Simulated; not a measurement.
## Run report: CmBi, geometry relaxation

The run: geometry relaxation of CmBi (P1, 8 atoms in the cell). Method and program: DFT PBE+U, scalar-relativistic, plane waves, PAW, Ueff = 4 eV on Cm f.

It belongs to a series of runs on one base structure; here: atoms moved at random (sigma 0.05 Å), then relaxed at fixed volume.

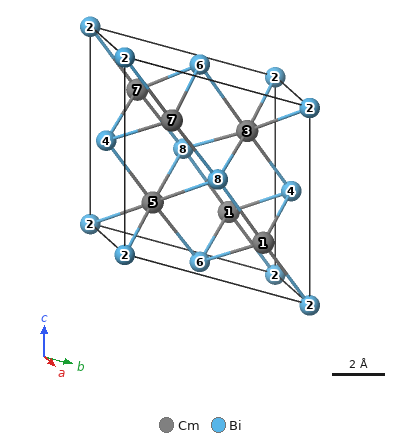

Fig. 1: The starting structure (ball-and-stick view of the cell of the calculation, set on other vectors, seen slightly off an axis; atoms are numbered from 1 in the order of the input). Near neighbours in the crystal (not all of them lie inside the picture): Cm has 6 Bi at 3.11 to 3.43 Å; Bi has 6 Cm at 3.11 to 3.43 Å.

**The input**
```yaml
crystal:
  lattice:
    - [0.0, 6.4799654244, 6.4799654244]
    - [6.4799654244, 0.0, 6.4799654244]
    - [3.2399827122, 3.2399827122, 0.0]
  atoms:
    - { symbol: Cm, position: [0.251791256, 0.2497604724, 0.4929548807], spin: 7.64 }
    - { symbol: Bi, position: [-0.0023317866, -0.0053500379, 0.0184112251] }
    - { symbol: Cm, position: [0.2458251924, 0.7396976637, 0.5061074119], spin: 7.64 }
    - { symbol: Bi, position: [0.0063506424, 0.4950120344, -0.0021314781] }
    - { symbol: Cm, position: [0.7592216521, 0.2482540913, 0.4710810237], spin: 7.64 }
    - { symbol: Bi, position: [0.4993293345, 0.0093093104, -0.0016457841] }
    - { symbol: Cm, position: [0.7479137909, 0.7435320868, 0.4941822841], spin: 7.64 }
    - { symbol: Bi, position: [0.4936725298, 0.5052379005, 0.0160021654] }
basis:
  ecutwfc: 420
  ecutrho_ratio: 4
kpoints:
  mp_grid: { grid: [6, 6, 6] }
hamiltonian:
  xc: pbe
  hubbard: { sites: [{ species: Cm, l: f, u_eff: 4.0 }] }
scf:
  occupations: { method: gaussian, width: 0.05 }
  lower_state_search: "off"
output:
  forces: true
  stress: true
  eigenvalues: true
  populations: true
magnetization:
  spin_polarized: true
relax:
  f_tol: 0.02
  max_steps: 80
  cell: { stress_tol: 0.2, fix: [volume] }
checkpoint:
  read: start.run
  write: ck
  compress: false
  write_wavefunctions: false
  write_every: 100000
```

Run as:
```bash
dft run input.yaml --threads 2 --pin off --max-ram 2662MiB --backend cpu --events-out ev --progress --plain --runs-dir out
```

**The program's output**
```
Warning: checkpoint.read: the run can stay near the saved state's solution: 8 site(s) moved relative to the saved geometry (max |Δs| = 2.892e-2 fractional); the SCF starts from the saved state under `checkpoint.density_extrapolation: transplant`, in force with no word given. A run without `checkpoint.read` takes nothing of the state. A lower free energy from it at the same positions (and U, V and field ramp, if any), with starting moments typed, shows a solution that this start missed, and an equal or higher one rules none out (checkpoint.read, Limitations, in the input reference)
Cm: projections on atomic orbitals take those of the free atom [Xe 4f14 5d10] 5f7 6s2 6p6 6d1 7s2, of charge +0.00 (hamiltonian.pseudopotentials.projection_atoms); the dataset's partial waves leave at most 1.5e-4 of an orbital's norm unspanned inside its sphere
Bi: projections on atomic orbitals take those of the free atom [Xe 4f14] 5d10 6s2 6p3, of charge +0.00 (hamiltonian.pseudopotentials.projection_atoms); the dataset's partial waves leave at most 4.7e-5 of an orbital's norm unspanned inside its sphere
Engine: dft, aarch64-unknown-linux-gnu
Pseudopotentials: kind: paw
Pseudopotential: Cm, paw, valence charge 18, recommended cutoff 420 eV (normal), Cm.paw
Pseudopotential: Bi, paw, valence charge 15, recommended cutoff 420 eV (normal), Bi.paw
Functional definition: PBE
  parameter kappa = 0.804
  parameter beta = 0.06672455060314922
  exchange = pbe_x(kappa = kappa, mu = beta*pi^2/3)
  correlation = pbe_c(beta = beta)
Error: memory limit exceeded: the `cold-start seed` phase needs 3.13 GiB against the run's memory maximum of 2.60 GiB; largest carriers: wavefunctions 1.74 GiB, hubbard atomic tables 0.92 GiB, unmodelled-tail allowance 0.30 GiB, ion tables 0.07 GiB, plane-wave basis 0.04 GiB; this run sums exchange and correlation above basis.xc_grid: 1 (its plan line states the level, which a resume's fixed deck keeps): xc box scratch, where this phase holds it, is freed by typing basis.xc_grid: 1 where that is served, the dense box, on which forces and the stress change with where the atoms sit on the grid; above 1 it holds sets of fields, each of the dense FFT grid's size, one where xc_sum_sets_ram_shed is told, and more where that grid is small for the threads, which a lower --threads can ease, or where more sets divide its points along the first axis more evenly among the threads; basis.xc_grid: 2 can take less where it holds more than four sets; beside a kernel that the sum folds it holds no such fields, which stand under nonlocal-correlation fold; on files that bring a core charge a lower level frees more under converged xc re-evaluation or converged xc re-evaluation excess, where this phase holds it, and far more under ion tables or, behind the SCF, source scf tables, which hold that charge on the exchange–correlation grid, the cube of the level in points for each point of the dense grid (where the key is left out runs that use forces, runs that use the stress, dielectric runs by a finite field, finite-displacement phonons, runs of phonons.displacement_patterns under a GGA or a meta-GGA, phonons by method: dfpt, dielectric runs by the response, runs on support functions, runs on PAW files under a meta-GGA or a hybrid on one, runs at kind: all_electron or under a hybrid on a GGA, runs under a text's formulas of a gradient, and runs on PAW files that evaluate rPW86 or Becke's exchange or LYP's correlation can take a finer level, which can go by the root key accuracy; a number is taken as typed; a frozen pass over a finer state takes that state's level too); a lower level also moves a phonon response's frequencies, a U that a linear-response series measures and a field's Born charges, by the response (dielectric, § Limitations, in the input reference) or by a finite field; with basis.ecutrho_ratio left out a phonons.method: dfpt run under a GGA can take a denser grid at level 1, and more memory; under checkpoint.post_process_only, output.atomic_orbital_hamiltonian's pass stands at its saved state's level: that level is lowered only in the run that saves the state, and a lower --threads takes less chiefly on a dense grid that is small for the threads; a later phase of this entry needs more than this one; wavefunction blocks cannot be spilled: the run varies the cell
with nothing else changed it takes a maximum of at least 3.14 GiB, with nothing to spare, and 3.45 GiB leaves up to a tenth: --max-ram 3.45GiB where that set the maximum, else more of the term that did, and with no share typed, where 3.45 GiB is over 0.88 of the host's memory or its container's limit, a share of 0.88 or more that holds the maximum too (--max-ram-frac F), where one does; The budget is ten elevenths of this run's memory maximum, which was set by `override`, `--max-ram`. Only more of that lifts it, as far as the next of its terms, where there is one: `probe`, the memory found free on the host or within its container's limit (plus what this process already holds); `hard-limit-fraction`, `--max-ram-frac`'s share of the host's memory or its container's limit, at most the whole. Or run on fewer --threads (every phase holds memory for each worker), or reduce the deck (k-points, bands, cutoff, basis.xc_grid; a resume cannot: its deck is fixed); --dry-run prints the memory plan (there is none under scf.eigensolver.kind: dense, nor of a phonons: deck that is refused for the q-mesh of its integrals; under relax.cell it leaves out what runs after the relaxation; the manual's page Python interface lists what else it leaves out, under The engine at run.memory_plan())
```

**What the run reported**

```csv
quantity,value
outcome,refused by the program
space group (tolerance 0.01 Å),P1 (1)
hardware,"2 threads of an Arm (aarch64) CPU, shared host"
```

**Diagnosis**

The program refused the input: “memory limit exceeded: the `cold-start seed` phase needs 3.13 GiB against the run's memory maximum of 2.60 GiB; largest carriers: wavefunctions 1.74 GiB, hubbard atomic tables 0.92 GiB, unmodelled-tail allowance 0.30 GiB, ion tables 0.07 GiB, plane-wave basis 0.04 GiB …”

Cost: the PBE+U fixed-volume relaxation behind this (8 atoms in its input) lasted 14 s of wall time on 2 threads (processor not recorded). The program was a development build.
